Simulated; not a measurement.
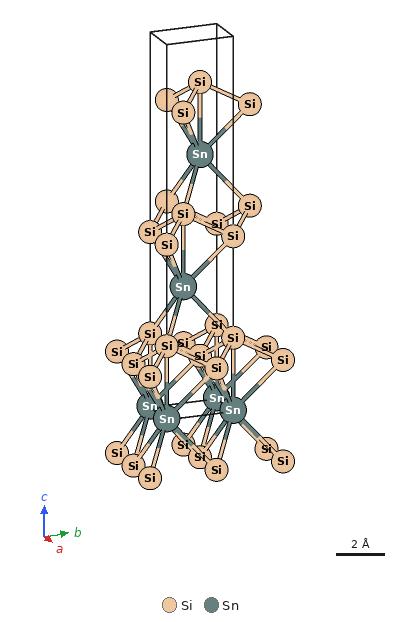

**Figure 1.** The input geometry (ball-and-stick view of the cell 3 times as large as that of the calculation, set on its symmetry axes, seen slightly off an axis; bonded neighbours outside the cell are drawn too).

## Geometry relaxation of SnSi2 (part 1 of 2)

System: SnSi2 (R3m, 3 atoms in the cell).
Method: DFT, PBE, plane waves, PAW, no spin polarisation.

The structure was made by swapping elements on the sites of another compound; it need not be a known phase.

### Input
```yaml
crystal:
  lattice:
    - [1.8624415182, 1.0752811119, 5.3581362938]
    - [-1.8624415182, 1.0752811119, 5.3581362938]
    - [0.0, -2.1505622237, 5.3581362938]
  atoms:
    - { symbol: Si, position: [0.1964665001, 0.1964665001, 0.1964665001] }
    - { symbol: Si, position: [0.4669089389, 0.4669089389, 0.4669089389] }
    - { symbol: Sn, position: [0.003324561, 0.003324561, 0.003324561] }
basis:
  ecutwfc: 420
kpoints:
  mp_grid: { grid: [12, 12, 12] }
hamiltonian:
  xc: pbe
scf:
  occupations: { method: gaussian, width: 0.1 }
  mixing: { algorithm: broyden, beta: 0.9, ndim: 8 }
output:
  forces: true
  eigenvalues: true
  stress: true
relax:
  adjacent_minimum: "off"
  f_tol: 0.01
  max_steps: 80
  cell: { stress_tol: 0.05 }
```

Launched with:
```bash
dft run input.yaml --threads 1 --pin off --max-ram 2560MiB --backend cpu --events-out ev --progress --plain --runs-dir out
```

### Log
```
basis.fft_grid_basis auto: the FFT boxes are laid along the combinations [[1, 0, -1], [0, 1, -1], [0, 0, 1]] of the cell's own vectors, 3.725, 3.725 and 5.774 Å long. The dense box has 25×25×40 points. Along the cell's own vectors, as sized, it would have 40×40×40, 2.56 times as many. Of the 6 symmetry operations that the crystal satisfies within crystal.symmetry.tolerance (time reversal apart; of a slab, those that keep its plane) the dense box along the cell's own vectors carries 6, and the one as laid loses 4 of those. basis.fft_grid_basis: typed keeps the cell's own vectors: state it where this run's energies or levels are differenced outside the engine with another run's, or held beside a run that keeps those vectors.
Engine: dft, x86_64-unknown-linux-gnu
Pseudopotentials: kind: paw
Pseudopotential: Si, paw, valence charge 4, recommended cutoff 420 eV (normal), Si.paw
Pseudopotential: Sn, paw, valence charge 14, recommended cutoff 420 eV (normal), Sn.paw
Functional definition: PBE
  parameter kappa = 0.804
  parameter beta = 0.06672455060314922
  exchange = pbe_x(kappa = kappa, mu = beta*pi^2/3)
  correlation = pbe_c(beta = beta)
Crystal: 3 atoms, lattice volume = 64.383 Å³
Basis set: ecut = 420 eV, 1259 PW (Γ), FFT grids on a1−a3, a2−a3, a3, exchange–correlation on 50×50×80 points (8 copies of the dense FFT grid, shifted against one another)
Bands: 15, of which v1, the nominal top of the filled ones, is band 11 counted from 1 (10 counted from 0)
Symmetry: 6 space group operations
Space group: R3m (ITA 160), of the structure as read, at distance tolerance 4.0e-5 Å
k-points: 189 of 1728 (time reversal used)
Non-local potential: Si, projectors of the file, l = 0: 2, l = 1: 2, l = 2: 2
Non-local potential: Sn, projectors of the file, l = 0: 2, l = 1: 2, l = 2: 2, l = 3: 2
PAW form: soft (Blöchl's): semilocal exchange-correlation on the pseudo side does not see the compensation charge
PAW one-centre angular grid: Si, 110 points (default); XC on 64 Gauss nodes
PAW one-centre angular grid: Sn, 590 points (default); XC on 64 Gauss nodes
Initial density: superposition of atomic densities (neutral atoms: chi_scale 0, normalization atom), corrected by the library's trained network
Initial wavefunctions: pseudopotential atomic-orbital guess
Functional: x = pbe(κ = 0.804, μ = 0.2195149727645171), c = pbe(β = 0.06672455060314922)
SCF iter   1: F=—  HF=-7295.035325 eV  |F-HF|=—  |Δ(HF+E_count)|=         —  Δρ=2.65e-3  dr2=9.48e-3  ethr=1.77e-3  ⟨swp⟩=6.1  Hψ=17715  notcnv=0
preconditioner: auto → Kerker (q_TF=auto, 2.281 Å⁻¹)  [metal: Δε(μ)=0.002 eV  Ē_g=15.167 eV  σ=0.100 eV  W_gap=0.01  n_scr=14 (ndim 8)  ℏωp=21.7 eV  f_vac=0.000  D(μ)=0.98/eV (n_scr^D=2)]
SCF iter   2: F=—  HF=-7295.033866 eV  |F-HF|=—  |Δ(HF+E_count)|=   1.46e-3  Δρ=8.78e-4  dr2=1.29e-3  ethr=4.31e-5  ⟨swp⟩=2.2  Hψ=6238  notcnv=0  κ⁻¹=1.0e0(r=1)
SCF iter   3: F=—  HF=-7295.033609 eV  |F-HF|=—  |Δ(HF+E_count)|=   2.56e-4  Δρ=3.75e-4  dr2=1.41e-4  ethr=5.85e-6  ⟨swp⟩=2.2  Hψ=4756  notcnv=0  κ⁻¹=7.7e-2(r=2)
SCF iter   4: F=—  HF=-7295.033549 eV  |F-HF|=—  |Δ(HF+E_count)|=   6.06e-5  Δρ=1.14e-4  dr2=1.53e-5  ethr=6.41e-7  ⟨swp⟩=2.0  Hψ=4808  notcnv=0  κ⁻¹=4.8e-3(r=3)
SCF iter   5: F=—  HF=-7295.033549 eV  |F-HF|=—  |Δ(HF+E_count)|=   4.53e-7  Δρ=2.95e-5  dr2=5.59e-7  ethr=6.94e-8  ⟨swp⟩=2.0  Hψ=3623  notcnv=0  κ⁻¹=5.7e-4(r=4)
SCF iter   6: F=-7295.033549 eV  HF=-7295.033549 eV  |F-HF|=3.06e-8  |Δ(HF+E_count)|=   2.02e-7  Δρ=8.13e-6  dr2=3.94e-8  ethr=4.55e-10  ⟨swp⟩=7.4  Hψ=16075  notcnv=0
SCF 1 converged in 6 iterations: F = -7295.033549 eV  dr2 = 3.94e-8
  greatest PAW one-centre occupation: 0.991 electrons in one spin orbital (limit 2), on the Sn atom at site 2 (counted from 0), in its partial waves of l = 2
relax step   1: F+E_penalty+E_count = -7295.03354936 eV  Δ(F+E_penalty+E_count) = +0.000e0 eV  max|allowed force component| = 9.447e-2 eV/Å  Δτ_max = 0.0000 Å  P = +0.085 GPa  Ω = 64.383 Å³  (6 SCF iters, dr2 threshold 1.00e-7 eV, accepted)
Crystal: 3 atoms, lattice volume = 64.231 Å³
Basis set: ecut = 420 eV, 1253 PW (Γ), FFT grids on a1−a3, a2−a3, a3, exchange–correlation on 50×50×80 points (8 copies of the dense FFT grid, shifted against one another)
Initial density: handed on by an earlier stage of this run
Initial wavefunctions: those handed on with the density
iter 1 solved again at ethr=1.41e-7 eV; its pass at ethr=3.10e-3 eV (dr2=3.11e-5 eV) is discarded
SCF iter   1: F=—  HF=-7295.034352 eV  |F-HF|=—  |Δ(HF+E_count)|=         —  Δρ=2.63e-4  dr2=3.69e-5  ethr=1.41e-7  ⟨swp⟩=2.8  Hψ=19114  notcnv=0
preconditioner: auto → Kerker (q_TF=auto, 2.282 Å⁻¹)  [metal: Δε(μ)=0.002 eV  Ē_g=15.153 eV  σ=0.100 eV  W_gap=0.01  n_scr=14 (ndim 8)  ℏωp=21.7 eV  f_vac=0.000  D(μ)=1.02/eV (n_scr^D=2)]
SCF iter   2: F=—  HF=-7295.034350 eV  |F-HF|=—  |Δ(HF+E_count)|=   1.91e-6  Δρ=9.29e-5  dr2=5.56e-6  ethr=1.41e-7  ⟨swp⟩=2.1  Hψ=4858  notcnv=0  κ⁻¹=1.0e0(r=1)
SCF iter   3: F=—  HF=-7295.034350 eV  |F-HF|=—  |Δ(HF+E_count)|=   3.80e-7  Δρ=2.51e-5  dr2=5.32e-7  ethr=2.53e-8  ⟨swp⟩=2.0  Hψ=4892  notcnv=0  κ⁻¹=6.7e-2(r=2)
SCF iter   4: F=-7295.034349 eV  HF=-7295.034349 eV  |F-HF|=1.24e-8  |Δ(HF+E_count)|=   1.59e-7  Δρ=8.15e-6  dr2=7.68e-8  ethr=1.36e-9  ⟨swp⟩=6.6  Hψ=14081  notcnv=0
SCF 2 converged in 4 iterations: F = -7295.034349 eV  dr2 = 7.68e-8
relax step   2: F+E_penalty+E_count = -7295.03434947 eV  Δ(F+E_penalty+E_count) = -8.001e-4 eV  max|allowed force component| = 4.526e-2 eV/Å  Δτ_max = 0.0071 Å  P = +0.070 GPa  Ω = 64.231 Å³  energy of the carried Pulay correction = +2.874e-5 eV  (4 SCF iters, dr2 threshold 3.00e-7 eV, accepted)
Crystal: 3 atoms, lattice volume = 64.118 Å³
iter 1 solved again at ethr=5.80e-7 eV; its pass at ethr=3.10e-3 eV (dr2=1.28e-4 eV) is discarded
SCF iter   1: F=—  HF=-7295.034687 eV  |F-HF|=—  |Δ(HF+E_count)|=         —  Δρ=4.20e-4  dr2=1.47e-4  ethr=5.80e-7  ⟨swp⟩=2.4  Hψ=19226  notcnv=0
preconditioner: auto → Kerker (q_TF=auto, 2.283 Å⁻¹)  [metal: Δε(μ)=0.021 eV  Ē_g=15.157 eV  σ=0.100 eV  W_gap=0.12  n_scr=14 (ndim 8)  ℏωp=21.8 eV  f_vac=0.000  D(μ)=0.99/eV (n_scr^D=2)]
SCF iter   2: F=—  HF=-7295.034654 eV  |F-HF|=—  |Δ(HF+E_count)|=   3.27e-5  Δρ=1.29e-4  dr2=1.55e-5  ethr=5.80e-7  ⟨swp⟩=2.4  Hψ=3764  notcnv=0  κ⁻¹=1.0e0(r=1)
SCF iter   3: F=—  HF=-7295.034652 eV  |F-HF|=—  |Δ(HF+E_count)|=   2.76e-6  Δρ=2.73e-5  dr2=6.02e-7  ethr=7.05e-8  ⟨swp⟩=2.3  Hψ=3742  notcnv=0  κ⁻¹=1.5e-2(r=2)
SCF iter   4: F=-7295.034652 eV  HF=-7295.034652 eV  |F-HF|=7.35e-8  |Δ(HF+E_count)|=   1.68e-8  Δρ=1.20e-5  dr2=1.11e-7  ethr=5.82e-10  ⟨swp⟩=6.9  Hψ=15564  notcnv=0
SCF 3 converged in 4 iterations: F = -7295.034652 eV  dr2 = 1.11e-7
relax step   3: F+E_penalty+E_count = -7295.03465161 eV  Δ(F+E_penalty+E_count) = -3.021e-4 eV  max|allowed force component| = 6.278e-3 eV/Å  Δτ_max = 0.0080 Å  P = -0.004 GPa  Ω = 64.118 Å³  energy of the carried Pulay correction = +5.026e-5 eV  (4 SCF iters, dr2 threshold 1.28e-7 eV, accepted)
Crystal: 3 atoms, lattice volume = 64.200 Å³
iter 1 solved again at ethr=6.38e-8 eV; its pass at ethr=3.10e-3 eV (dr2=1.40e-5 eV) is discarded
SCF iter   1: F=—  HF=-7295.034672 eV  |F-HF|=—  |Δ(HF+E_count)|=         —  Δρ=1.18e-4  dr2=1.50e-5  ethr=6.38e-8  ⟨swp⟩=2.8  Hψ=19506  notcnv=0
preconditioner: auto → Kerker (q_TF=auto, 2.282 Å⁻¹)  [metal: Δε(μ)=0.021 eV  Ē_g=15.154 eV  σ=0.100 eV  W_gap=0.12  n_scr=14 (ndim 8)  ℏωp=21.7 eV  f_vac=0.000  D(μ)=1.00/eV (n_scr^D=2)]
SCF iter   2: F=—  HF=-7295.034669 eV  |F-HF|=—  |Δ(HF+E_count)|=   3.26e-6  Δρ=4.32e-5  dr2=2.46e-6  ethr=6.38e-8  ⟨swp⟩=2.2  Hψ=3713  notcnv=0  κ⁻¹=1.0e0(r=1)
SCF iter   3: F=—  HF=-7295.034668 eV  |F-HF|=—  |Δ(HF+E_count)|=   5.69e-7  Δρ=1.18e-5  dr2=1.25e-7  ethr=1.12e-8  ⟨swp⟩=2.6  Hψ=4391  notcnv=0  κ⁻¹=5.6e-2(r=2)
SCF iter   4: F=-7295.034668 eV  HF=-7295.034668 eV  |F-HF|=8.57e-9  |Δ(HF+E_count)|=   2.38e-8  Δρ=5.05e-6  dr2=2.63e-8  ethr=2.51e-10  ⟨swp⟩=6.2  Hψ=13591  notcnv=0
SCF 4 converged in 4 iterations: F = -7295.034668 eV  dr2 = 2.63e-8
relax step   4: F+E_penalty+E_count = -7295.03466803 eV  Δ(F+E_penalty+E_count) = -1.642e-5 eV  max|allowed force component| = 1.260e-2 eV/Å  Δτ_max = 0.0006 Å  P = -0.080 GPa  Ω = 64.200 Å³  energy of the carried Pulay correction = +3.471e-5 eV  (4 SCF iters, dr2 threshold 5.51e-8 eV, accepted)
Crystal: 3 atoms, lattice volume = 64.138 Å³
iter 1 solved again at ethr=1.64e-8 eV; its pass at ethr=3.10e-3 eV (dr2=3.61e-6 eV) is discarded
SCF iter   1: F=—  HF=-7295.034714 eV  |F-HF|=—  |Δ(HF+E_count)|=         —  Δρ=6.17e-5  dr2=4.08e-6  ethr=1.64e-8  ⟨swp⟩=2.5  Hψ=19145  notcnv=0
preconditioner: auto → Kerker (q_TF=auto, 2.283 Å⁻¹)  [metal: Δε(μ)=0.020 eV  Ē_g=15.156 eV  σ=0.100 eV  W_gap=0.11  n_scr=14 (ndim 8)  ℏωp=21.7 eV  f_vac=0.000  D(μ)=1.00/eV (n_scr^D=2)]
SCF iter   2: F=—  HF=-7295.034713 eV  |F-HF|=—  |Δ(HF+E_count)|=   8.39e-7  Δρ=1.92e-5  dr2=3.01e-7  ethr=1.64e-8  ⟨swp⟩=2.2  Hψ=3399  notcnv=0  κ⁻¹=1.0e0(r=1)
SCF iter   3: F=-7295.034713 eV  HF=-7295.034713 eV  |F-HF|=1.08e-8  |Δ(HF+E_count)|=   3.68e-8  Δρ=5.65e-6  dr2=3.22e-8  ethr=2.42e-10  ⟨swp⟩=6.1  Hψ=13015  notcnv=0
SCF 5 converged in 3 iterations: F = -7295.034713 eV  dr2 = 3.22e-8
relax step   5: F+E_penalty+E_count = -7295.03471322 eV  Δ(F+E_penalty+E_count) = -4.519e-5 eV  max|allowed force component| = 5.621e-4 eV/Å  Δτ_max = 0.0009 Å  P = -0.003 GPa  Ω = 64.138 Å³  energy of the carried Pulay correction = +4.631e-5 eV  (3 SCF iters, dr2 threshold 5.33e-8 eV, accepted)
Initial wavefunctions: pseudopotential atomic-orbital guess (no wavefunctions were taken with the density)
iter 1 solved again at ethr=2.92e-7 eV; its pass at ethr=3.10e-3 eV (dr2=6.43e-5 eV) is discarded
SCF iter   1: F=—  HF=-7295.034666 eV  |F-HF|=—  |Δ(HF+E_count)|=         —  Δρ=6.65e-6  dr2=3.43e-8  ethr=2.92e-7  ⟨swp⟩=3.2  Hψ=25046  notcnv=0
eigensolver tolerance schedule: the retry pair's looser diagonalisation over-reported the residual by 1873.54 of it (diagonalisation noise at 0.21 of the residual, at the tolerance the schedule requests for it); recorded, not acted on — ethr = c·dr2/N_el stays at c = 1.0e-1
preconditioner: auto → Kerker (q_TF=auto, 2.283 Å⁻¹)  [metal: Δε(μ)=0.020 eV  Ē_g=15.157 eV  σ=0.100 eV  W_gap=0.11  n_scr=14 (ndim 8)  ℏωp=21.7 eV  f_vac=0.000  D(μ)=1.00/eV (n_scr^D=2)]
SCF iter   2: F=—  HF=-7295.034667 eV  |F-HF|=—  |Δ(HF+E_count)|=   7.35e-7  Δρ=3.15e-6  dr2=8.72e-9  ethr=1.56e-10  ⟨swp⟩=2.9  Hψ=5436  notcnv=0  κ⁻¹=1.0e0(r=1)
SCF iter   3: F=—  HF=-7295.034667 eV  |F-HF|=—  |Δ(HF+E_count)|=  7.09e-11  Δρ=1.46e-6  dr2=2.04e-9  ethr=3.96e-11  ⟨swp⟩=2.0  Hψ=4568  notcnv=0  κ⁻¹=2.8e-1(r=2)
SCF iter   4: F=—  HF=-7295.034667 eV  |F-HF|=—  |Δ(HF+E_count)|=  2.65e-10  Δρ=4.06e-7  dr2=1.11e-10  ethr=9.28e-12  ⟨swp⟩=2.0  Hψ=4882  notcnv=0  κ⁻¹=1.2e-2(r=3)
SCF iter   5: F=-7295.034667 eV  HF=-7295.034667 eV  |F-HF|=5.46e-12  |Δ(HF+E_count)|=  1.64e-11  Δρ=1.83e-7  dr2=2.87e-11  ethr=1.00e-12  ⟨swp⟩=6.4  Hψ=12849  notcnv=0
SCF 6 converged in 5 iterations: F = -7295.034667 eV  dr2 = 2.87e-11
relax step   6: F+E_penalty+E_count = -7295.03466653 eV  Δ(F+E_penalty+E_count) = +4.669e-5 eV  max|allowed force component| = 5.421e-4 eV/Å  Δτ_max = 0.0000 Å  P = -0.004 GPa  Ω = 64.138 Å³  stress off target by 3.93e-3 GPa  SCF on the basis re-selected at this cell (its energy is not comparable with the rows above)  (5 SCF iters)
```

Timing: the run behind this (3 atoms in its input) took 2.4 min of wall time on one thread of Intel Xeon Platinum 8259CL (Skylake/Cascade Lake), with a peak memory of 0.55 GiB. The host was shared with other jobs. The program was a development build.
